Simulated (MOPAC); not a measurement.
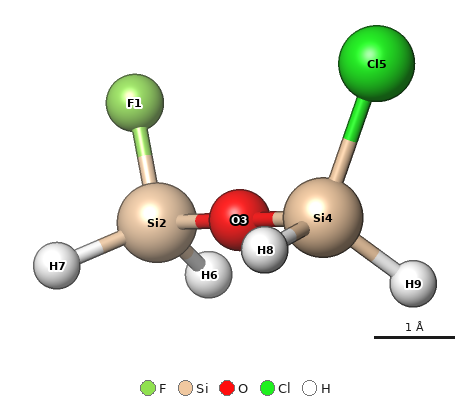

The input geometry (ball-and-stick view, seen at a tilt; atoms are numbered from 1 in the order of the input).

**Run report: Si₂H₄ClOF, frequency calculation (part 1 of 2)**

The run: frequency calculation of Si₂H₄ClOF, SMILES F[SiH2]O[SiH2]Cl. Method and program: PM6, closed shell, COSMO solvent acetonitrile (MOPAC 23.2.5).

The geometry was optimised with PM6.

### What the program printed
```
MOPAC v23.2.5
PM6 CALCULATION RESULTS

 *  PM6        - The PM6 Hamiltonian to be used
 *  EPS=35.7   - USE COSMO IMPLICIT SOLVATION MODEL
 *  PRECISE    - TIGHTER CRITERIA TO BE USED
 *  FORCE      - FORCE CALCULATION SPECIFIED
 *  THREADS=1  - MULTI-THREADING NOT USED
 *  AUX        - OUTPUT AUXILIARY INFORMATION
 *  THERMO     - THERMODYNAMIC QUANTITIES TO BE CALCULATED
PRECISE FORCE EPS=35.7 THERMO(298,598,100) PM6 AUX(PRECISION=6) THREADS=1
 ClFH4OSi2 charge 0

   ATOM   CHEMICAL          X               Y               Z
  NUMBER   SYMBOL      (ANGSTROMS)     (ANGSTROMS)     (ANGSTROMS)

     1       F          0.00000000  *   0.00000000  *   0.00000000  *
     2      Si          1.59648300  *   0.00000000  *   0.00000000  *
     3       O          2.10768200  *   1.56199700  *   0.00000000  *
     4      Si          2.62172800  *   3.13255800  *  -0.00180300  *
     5      Cl          0.98949200  *   4.37521500  *  -0.26338600  *
     6       H          2.01357900  *  -0.62119700  *  -1.23331800  *
     7       H          2.01212300  *  -0.62411500  *   1.23234100  *
     8       H          3.20927800  *   3.40277600  *   1.29377000  *
     9       H          3.50757100  *   3.30065400  *  -1.13458100  *

          CARTESIAN COORDINATES

    NO.       ATOM           X           Y           Z

     1         F          0.0000      0.0000      0.0000
     2        Si          1.5965      0.0000      0.0000
     3         O          2.1077      1.5620      0.0000
     4        Si          2.6217      3.1326     -0.0018
     5        Cl          0.9895      4.3752     -0.2634
     6         H          2.0136     -0.6212     -1.2333
     7         H          2.0121     -0.6241      1.2323
     8         H          3.2093      3.4028      1.2938
     9         H          3.5076      3.3007     -1.1346

           Empirical Formula: H4 O F Si2 Cl  =     9 atoms

      MOLECULAR POINT GROUP   :   C1

      RHF CALCULATION, NO. OF DOUBLY OCCUPIED LEVELS = 16

          HEAT OF FORMATION =    -243.717954 KCALS/MOLE

          CARTESIAN COORDINATE DERIVATIVES

   NUMBER  ATOM         X            Y            Z

     1       F     -0.022770    -0.058192     0.033389
     2      Si      0.108247    -0.012003     0.002513
     3       O     -0.665194     0.365545    -0.061320
     4      Si      0.570193    -0.176222    -0.052964
     5      Cl     -0.051935    -0.026617    -0.017886
     6       H      0.151178    -0.059164     0.015010
     7       H      0.071261    -0.134683    -0.027226
     8       H     -0.103413     0.104454     0.080973
     9       H     -0.057567    -0.003118     0.027509

 DIPOLE           X         Y         Z       TOTAL
 POINT-CHG.     5.280    -1.673     0.356     5.550
 HYBRID        -1.816     0.485    -0.091     1.882
 SUM            3.464    -1.188     0.265     3.672

          GRADIENT NORM =   1.02090

                              **** WARNING ****

           GRADIENT IS VERY LARGE FOR A THERMO CALCULATION
           RESULTS ARE LIKELY TO BE INACCURATE IF THERE ARE
           ANY LOW-LYING VIBRATIONS (LESS THAN ABOUT 400CM-1)
           GRADIENT NORM SHOULD BE LESS THAN ABOUT 1.0 FOR THERMO
           TO GIVE ACCURATE RESULTS

          TIME FOR SCF CALCULATION =    0.02

          TIME FOR DERIVATIVES     =    0.01

          MOLECULAR WEIGHT =  130.65

          ROTATIONAL CONSTANTS IN CM(-1)

          A =    0.16395932   B =    0.03695123   C =    0.03085420

           PRINCIPAL MOMENTS OF INERTIA IN UNITS OF 10**(-40)*GRAM-CM**2

          A =      170.7299   B =      757.5593   C =      907.2590

          ORIENTATION OF MOLECULE IN FORCE CALCULATION

    NO.       ATOM         X         Y         Z

     1          F      -1.5162   -2.0940    0.0706
     2         Si       0.0803   -2.0940    0.0706
     3          O       0.5915   -0.5320    0.0706
     4         Si       1.1055    1.0386    0.0688
     5         Cl      -0.5267    2.2812   -0.1927
     6          H       0.4974   -2.7152   -1.1627
     7          H       0.4959   -2.7181    1.3030
     8          H       1.6931    1.3088    1.3644
     9          H       1.9913    1.2067   -1.0639

    FIRST DERIVATIVES WILL BE USED IN THE CALCULATION OF SECOND DERIVATIVES

          ESTIMATED TIME TO COMPLETE CALCULATION =        2.53 SECONDS

    FOR POINT-GROUP C1   THERE ARE   1 UNIQUE SYMMETRY FUNCTIONS.

 STEP:   1 TIME =     0.04 SECS, INTEGRAL =      0.04 TIME LEFT: 172799.94
 STEP:   2 TIME =     0.05 SECS, INTEGRAL =      0.09 TIME LEFT: 172799.89
 STEP:   3 TIME =     0.05 SECS, INTEGRAL =      0.13 TIME LEFT: 172799.84
 STEP:   4 TIME =     0.04 SECS, INTEGRAL =      0.17 TIME LEFT: 172799.80
 STEP:   5 TIME =     0.04 SECS, INTEGRAL =      0.21 TIME LEFT: 172799.77
 STEP:   6 TIME =     0.05 SECS, INTEGRAL =      0.26 TIME LEFT: 172799.72
 STEP:   7 TIME =     0.05 SECS, INTEGRAL =      0.30 TIME LEFT: 172799.67
 STEP:   8 TIME =     0.05 SECS, INTEGRAL =      0.35 TIME LEFT: 172799.62
 STEP:   9 TIME =     0.05 SECS, INTEGRAL =      0.40 TIME LEFT: 172799.58
 STEP:  10 TIME =     0.04 SECS, INTEGRAL =      0.44 TIME LEFT: 172799.54
 STEP:  11 TIME =     0.05 SECS, INTEGRAL =      0.48 TIME LEFT: 172799.49
 STEP:  12 TIME =     0.04 SECS, INTEGRAL =      0.52 TIME LEFT: 172799.45
 STEP:  13 TIME =     0.05 SECS, INTEGRAL =      0.57 TIME LEFT: 172799.41
 STEP:  14 TIME =     0.04 SECS, INTEGRAL =      0.61 TIME LEFT: 172799.37
 STEP:  15 TIME =     0.05 SECS, INTEGRAL =      0.66 TIME LEFT: 172799.32
 STEP:  16 TIME =     0.04 SECS, INTEGRAL =      0.70 TIME LEFT: 172799.28
 STEP:  17 TIME =     0.04 SECS, INTEGRAL =      0.73 TIME LEFT: 172799.24
 STEP:  18 TIME =     0.04 SECS, INTEGRAL =      0.77 TIME LEFT: 172799.20
 STEP:  19 TIME =     0.05 SECS, INTEGRAL =      0.82 TIME LEFT: 172799.16
 STEP:  20 TIME =     0.04 SECS, INTEGRAL =      0.86 TIME LEFT: 172799.12
 STEP:  21 TIME =     0.05 SECS, INTEGRAL =      0.91 TIME LEFT: 172799.07
 STEP:  22 TIME =     0.04 SECS, INTEGRAL =      0.95 TIME LEFT: 172799.03
 STEP:  23 TIME =     0.05 SECS, INTEGRAL =      0.99 TIME LEFT: 172798.98
 STEP:  24 TIME =     0.04 SECS, INTEGRAL =      1.03 TIME LEFT: 172798.95
 STEP:  25 TIME =     0.05 SECS, INTEGRAL =      1.08 TIME LEFT: 172798.90
 STEP:  26 TIME =     0.04 SECS, INTEGRAL =      1.12 TIME LEFT: 172798.86
 STEP:  27 TIME =     0.05 SECS, INTEGRAL =      1.16 TIME LEFT: 172798.81

(To convert to Hartree/Bohr^2, multiply by (10^(-21) x N x a0^2)/(4.184 x 627.51) =  0.0642)

           FORCE MATRIX IN MILLIDYNES/ANGSTROM

                  F  1      Si  2       O  3      Si  4      Cl  5       H  6
 ------------------------------------------------------------------------------
     F    1   3.159177
    Si    2   3.166068   9.059536
     O    3   0.164437   2.252382   4.662944
    Si    4   0.069357   1.788939   2.172350   7.698855
    Cl    5   0.033687   0.050554   0.190262   1.506213   1.810009
     H    6   0.187775   2.742829   0.163750   0.042943   0.007251   2.727609
     H    7   0.187131   2.743269   0.161028   0.040309   0.006664   0.178161
     H    8   0.006278   0.045638   0.181019   2.681470   0.149088   0.003582
     H    9   0.006470   0.050523   0.185993   2.673744   0.158190   0.003182

                  H  7       H  8       H  9
 ------------------------------------------
     H    7   2.726909
     H    8   0.003398   2.692072
     H    9   0.003452   0.180367   2.691207

          HEAT OF FORMATION =    -243.717954 KCALS/MOLE

          ZERO POINT ENERGY      25.149 KCAL/MOL

           NORMAL COORDINATE ANALYSIS (Total motion = 1 Angstrom)

   Root No.       1         2         3         4         5         6         7         8

                 1 A       2 A       3 A       4 A       5 A       6 A       7 A       8 A

                  36.7      59.2     138.1     157.5     264.1     410.2     513.4     535.0

           1    0.0007   -0.0169   -0.0073    0.0472   -0.0716   -0.0107   -0.0005   -0.0420
           2   -0.0111    0.2388   -0.0257    0.1294   -0.0970    0.0097   -0.0005    0.0029
           3    0.0962    0.0043   -0.0095   -0.0018   -0.0018   -0.0012    0.0059    0.0012
           4    0.0008   -0.0157   -0.0072    0.0459   -0.0590    0.0019   -0.0002    0.0044
           5   -0.0009    0.0326    0.0150   -0.0864    0.0089   -0.0621    0.0002   -0.0930
           6   -0.0676   -0.0205   -0.0290   -0.0086    0.0026    0.0001   -0.0139   -0.0024
           7   -0.0055    0.1310   -0.0123    0.0331    0.2738   -0.0474    0.0048   -0.0163
           8    0.0013   -0.0176    0.0158   -0.0762   -0.0825   -0.0192   -0.0004    0.0213
           9   -0.0053    0.0103    0.1480    0.0679    0.0119    0.0020   -0.0143    0.0003
          10   -0.0079    0.0507    0.0168   -0.0899   -0.0077    0.1808   -0.0053    0.0101
          11    0.0023    0.0090    0.0073   -0.0445    0.0274   -0.0405    0.0018    0.0963
          12    0.0612    0.0194   -0.0278   -0.0149   -0.0025    0.0235    0.0411   -0.0030
          13    0.0083   -0.0749    0.0002   -0.0004   -0.0244   -0.1270    0.0018    0.0195
          14    0.0040   -0.1559   -0.0125    0.0775    0.0554    0.0919   -0.0008   -0.0146
          15   -0.0422   -0.0054   -0.0042   -0.0059   -0.0044   -0.0201   -0.0125    0.0034
          16   -0.1153   -0.1021   -0.0186   -0.0072   -0.1023   -0.0051    0.0273   -0.0327
          17    0.0880    0.0156    0.1682   -0.0485   -0.0054   -0.0868   -0.0999   -0.1826
          18   -0.1516   -0.0410   -0.1105   -0.0455   -0.0070    0.0101    0.0464    0.0273
          19    0.1233   -0.0668    0.0231    0.0093   -0.0988   -0.0101   -0.0308   -0.0448
          20   -0.0864   -0.0411   -0.1266   -0.1779   -0.0348   -0.0840    0.1004   -0.1524
          21   -0.1522   -0.0406   -0.1112   -0.0428   -0.0050   -0.0064    0.0479   -0.0125
          22   -0.1010    0.0145    0.1296   -0.0531   -0.0590    0.1829    0.3182    0.0160
          23   -0.0194    0.0538    0.1101    0.0020    0.0940   -0.0498   -0.0053    0.1925
          24    0.1081    0.0263   -0.1009   -0.0410    0.0081    0.0253   -0.1079   -0.0235
          25    0.0733    0.0547   -0.0774   -0.1280   -0.0217    0.1606   -0.2906    0.0207
          26    0.0245    0.0738   -0.0995   -0.0820    0.1235   -0.0303   -0.0085    0.1733
          27    0.1282    0.0324   -0.1177   -0.0511   -0.0008    0.0111   -0.1876    0.0139

   Root No.       9        10        11        12        13        14        15        16

                 9 A      10 A      11 A      12 A      13 A      14 A      15 A      16 A

                 567.4     640.6     657.0     671.4     767.3     829.0     887.8     904.8

           1    0.0009   -0.0022    0.1545   -0.0065    0.0048    0.0058    0.0090    0.0262
           2   -0.0004    0.0001   -0.0076    0.0003   -0.0073    0.0018    0.0034    0.0058
           3    0.0218    0.0087    0.0027    0.0222   -0.0007   -0.0002   -0.0001   -0.0000
           4   -0.0003    0.0009   -0.0852    0.0035   -0.0048   -0.0095   -0.0159   -0.0482
           5    0.0020   -0.0007   -0.0010   -0.0001   -0.0268   -0.0087   -0.0227   -0.0057
           6   -0.0424   -0.0088   -0.0009   -0.0051    0.0005    0.0003    0.0000   -0.0000
           7    0.0011   -0.0023   -0.0154    0.0018    0.0519    0.0015    0.0112    0.0124
           8   -0.0004    0.0037   -0.0275    0.0020    0.1613    0.0351    0.0177    0.0125
           9    0.0340    0.0303   -0.0017   -0.0249    0.0000   -0.0021   -0.0000    0.0002
          10    0.0009    0.0004    0.0071   -0.0006   -0.0118    0.0093   -0.0152    0.0007
          11   -0.0032   -0.0012    0.0236   -0.0010   -0.0376   -0.0433   -0.0052    0.0058
          12   -0.0095   -0.0134   -0.0000    0.0033   -0.0001    0.0030   -0.0014   -0.0001
          13   -0.0013    0.0013    0.0014   -0.0004   -0.0045    0.0027   -0.0011   -0.0001
          14    0.0010   -0.0005   -0.0005    0.0001    0.0000    0.0020    0.0007   -0.0004
          15    0.0049   -0.0041    0.0001    0.0008   -0.0004    0.0003   -0.0003    0.0000
          16    0.1261    0.0999   -0.2376    0.3500   -0.1541    0.0444    0.0612    0.3319
          17   -0.2479   -0.0046   -0.0570    0.2011   -0.1513    0.0706    0.1632   -0.0979
          18    0.1281    0.0274   -0.0222    0.0133    0.0065   -0.0227   -0.0716    0.1893
          19   -0.1244   -0.0927   -0.3172   -0.3283   -0.1392    0.0475    0.0619    0.3334
          20    0.2574    0.0055   -0.0978   -0.1978   -0.1489    0.0665    0.1626   -0.0964
          21    0.1302    0.0268    0.0275    0.0094   -0.0103    0.0202    0.0713   -0.1884
          22   -0.0983    0.0205    0.0084    0.0052   -0.0052   -0.1615    0.2399   -0.0164
          23    0.0861   -0.3583    0.0554    0.0704   -0.1583    0.3325    0.0354   -0.0493
          24    0.0181    0.0506   -0.0056   -0.0143    0.0165    0.0018   -0.1331    0.0198
          25    0.0890   -0.0340    0.0030   -0.0012    0.0033   -0.1516    0.1962   -0.0123
          26   -0.0882    0.3691    0.0675   -0.0816   -0.1712    0.3171    0.0475   -0.0509
          27    0.0482    0.0137    0.0008   -0.0090    0.0006   -0.0676    0.1810   -0.0194

   Root No.      17        18        19        20        21

                17 A      18 A      19 A      20 A      21 A

                 910.6    2151.7    2156.0    2164.8    2169.8

           1    0.0074    0.0000   -0.0000   -0.0000   -0.0009
           2    0.0041   -0.0000   -0.0000   -0.0000   -0.0002
           3    0.0001   -0.0000   -0.0000   -0.0003   -0.0000
           4   -0.0141   -0.0005    0.0001   -0.0007    0.0106
           5   -0.0312    0.0009    0.0000    0.0011   -0.0157
           6    0.0000   -0.0001    0.0001   -0.0293   -0.0018
           7    0.0080    0.0004   -0.0000    0.0000    0.0005
           8    0.0086    0.0017   -0.0002   -0.0000    0.0014
           9    0.0003   -0.0000   -0.0001    0.0000   -0.0000
          10    0.0115   -0.0178    0.0029    0.0001   -0.0009
          11    0.0201   -0.0063   -0.0012   -0.0000   -0.0002
          12    0.0003   -0.0010   -0.0288   -0.0001    0.0000
          13    0.0002   -0.0001    0.0001    0.0000    0.0000
          14   -0.0016    0.0000   -0.0001    0.0000   -0.0000
          15    0.0002   -0.0000   -0.0001    0.0000    0.0000
          16    0.0365    0.0068    0.0000   -0.1330   -0.1523
          17    0.2058   -0.0101   -0.0000    0.1943    0.2211
          18   -0.1087   -0.0185    0.0001    0.3853    0.4161
          19    0.0365    0.0073   -0.0011    0.1514   -0.1345
          20    0.2041   -0.0109    0.0014   -0.2224    0.1964
          21    0.1082    0.0201   -0.0027    0.4375   -0.3661
          22   -0.1545    0.1921    0.2063   -0.0004    0.0089
          23   -0.1250    0.0862    0.0916   -0.0001    0.0037
          24    0.1119    0.3993    0.4453   -0.0006    0.0184
          25   -0.1197    0.3016   -0.2892   -0.0025    0.0158
          26   -0.1342    0.0585   -0.0532   -0.0005    0.0027
          27   -0.1322   -0.3697    0.3639    0.0033   -0.0193

           MASS-WEIGHTED COORDINATE ANALYSIS (NORMAL COORDINATES)

   Root No.       1         2         3         4         5         6         7         8

                 1 A       2 A       3 A       4 A       5 A       6 A       7 A       8 A

                  36.7      59.2     138.1     157.5     264.1     410.2     513.4     535.0

           1    0.0042   -0.0458   -0.0415    0.1747   -0.2271   -0.0321   -0.0040   -0.2180
           2   -0.0618    0.6456   -0.1467    0.4789   -0.3074    0.0291   -0.0039    0.0151
           3    0.5342    0.0117   -0.0546   -0.0067   -0.0056   -0.0035    0.0451    0.0065
           4    0.0052   -0.0515   -0.0502    0.2067   -0.2273    0.0071   -0.0016    0.0280
           5   -0.0058    0.1071    0.1041   -0.3888    0.0342   -0.2272    0.0021   -0.5877
           6   -0.4561   -0.0674   -0.2018   -0.0387    0.0102    0.0004   -0.1289   -0.0154
           7   -0.0279    0.3250   -0.0647    0.1125    0.7965   -0.1309    0.0337   -0.0777
           8    0.0065   -0.0437    0.0828   -0.2589   -0.2401   -0.0530   -0.0027    0.1015
           9   -0.0269    0.0255    0.7771    0.2304    0.0346    0.0055   -0.1005    0.0014
          10   -0.0536    0.1666    0.1170   -0.4043   -0.0296    0.6615   -0.0493    0.0636
          11    0.0158    0.0297    0.0508   -0.2002    0.1058   -0.1481    0.0167    0.6081
          12    0.4131    0.0637   -0.1932   -0.0670   -0.0096    0.0860    0.3819   -0.0191
          13    0.0630   -0.2767    0.0018   -0.0020   -0.1056   -0.5220    0.0185    0.1385
          14    0.0305   -0.5757   -0.0978    0.3916    0.2400    0.3777   -0.0080   -0.1035
          15   -0.3201   -0.0200   -0.0327   -0.0298   -0.0191   -0.0827   -0.1309    0.0240
          16   -0.1474   -0.0636   -0.0245   -0.0061   -0.0747   -0.0035    0.0480   -0.0391
          17    0.1125    0.0097    0.2216   -0.0413   -0.0040   -0.0602   -0.1761   -0.2185
          18   -0.1938   -0.0255   -0.1455   -0.0388   -0.0051    0.0070    0.0818    0.0326
          19    0.1577   -0.0416    0.0304    0.0080   -0.0721   -0.0070   -0.0544   -0.0536
          20   -0.1104   -0.0256   -0.1667   -0.1516   -0.0254   -0.0582    0.1770   -0.1824
          21   -0.1946   -0.0253   -0.1465   -0.0365   -0.0036   -0.0045    0.0844   -0.0150
          22   -0.1291    0.0091    0.1708   -0.0453   -0.0431    0.1268    0.5609    0.0191
          23   -0.0249    0.0335    0.1451    0.0017    0.0686   -0.0345   -0.0094    0.2303
          24    0.1383    0.0163   -0.1329   -0.0349    0.0059    0.0176   -0.1901   -0.0281
          25    0.0937    0.0340   -0.1020   -0.1091   -0.0158    0.1113   -0.5120    0.0248
          26    0.0313    0.0459   -0.1311   -0.0699    0.0902   -0.0210   -0.0149    0.2073
          27    0.1638    0.0202   -0.1551   -0.0436   -0.0006    0.0077   -0.3307    0.0166

   Root No.       9        10        11        12        13        14        15        16

                 9 A      10 A      11 A      12 A      13 A      14 A      15 A      16 A

                 567.4     640.6     657.0     671.4     767.3     829.0     887.8     904.8
```

The MOPAC run behind this (9 atoms in its input) took 1.4 s of wall time on one thread of Arm Neoverse V1. Launch command: `mopac job.mop`. The host was shared with other jobs.
